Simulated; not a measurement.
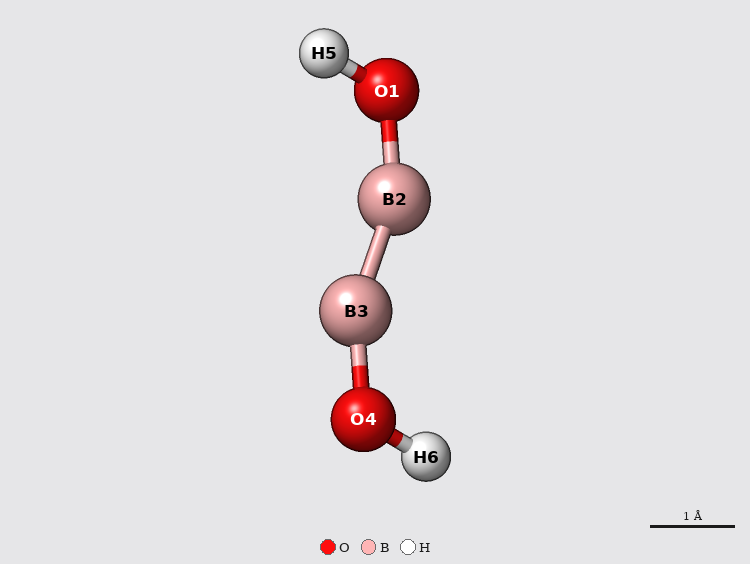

Atoms carry their numbers in the input. The computed structure is the end point of a PBE0-D4/def2-TZVP optimisation. No frequency run is at hand to confirm it as a minimum.

Give the bond lengths.

| bond | length (Å) |
| --- | --- |
| O1–B2 | 1.325 |
| O1–H5 | 0.964 |
| B2–B3 | 1.555 |
| B3–O4 | 1.325 |
| O4–H6 | 0.964 |

Run time: the PBE0-D4/def2-TZVP run behind this (6 atoms in its input) took 16 s on 2 threads of Arm Neoverse V1. The host was shared, so the time is rough. The program was a development build.
